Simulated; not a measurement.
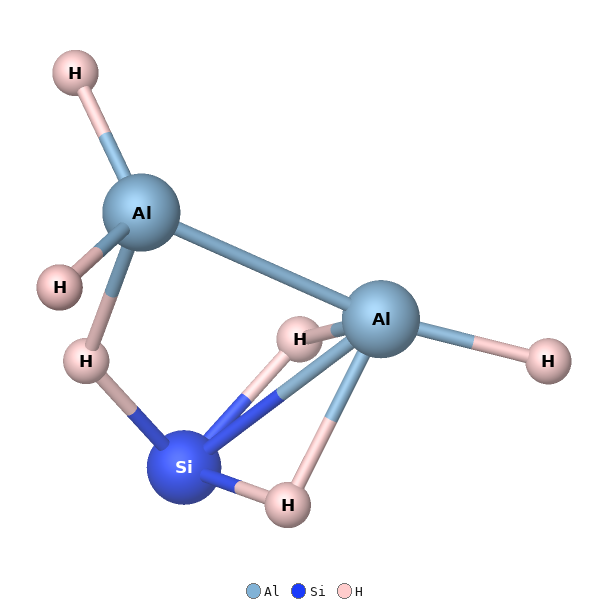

The computed structure is the end point of a PBE0-D4/def2-TZVP optimisation. No frequency run is at hand to confirm it as a minimum. Method: RKS PBE0-D4/def2-TZVPP.

Give the HOMO energy (Kohn–Sham orbital) at this level.

Answer. −6.40 eV.

What is the dispersion correction?

Answer. −16.5 kJ/mol.

Give the HOMO–LUMO gap at this level.

Answer. 4.39 eV.

Timing: the PBE0-D4/def2-TZVPP run behind this (9 atoms in its input) needed 4.4 s (wall time) on 2 threads of Arm Neoverse V1. The host was shared with other jobs. The program was a development build.
